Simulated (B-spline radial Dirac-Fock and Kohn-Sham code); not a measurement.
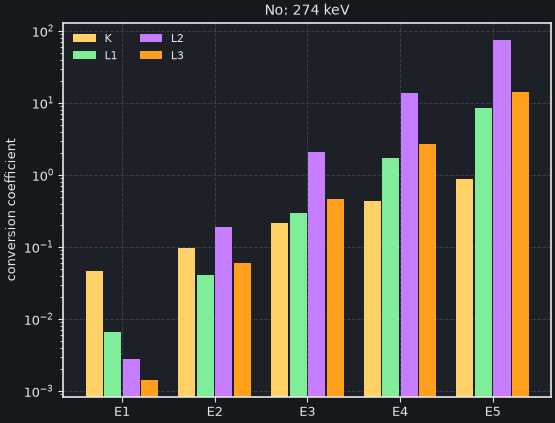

Internal conversion coefficients by shell for electric multipoles at a transition energy of 274 keV (K and L shells). The figure is for nobelium (Z = 102). Level of theory: a Dirac–Hartree–Slater potential of the neutral atom, no hole, surface-current nucleus; calculated with a B-spline radial code.

Which of the shells shown converts most for E3?

Answer. L2, with α = 2.06 out of 3.04 for those shown.

What are the L1 : L2 : L3 ratios for E3?

Answer. 0.647 : 4.43 : 1.

How does the sum of the shells shown change with multipole order?

Answer. From 0.0571 for E1 to 98.3 for E5.
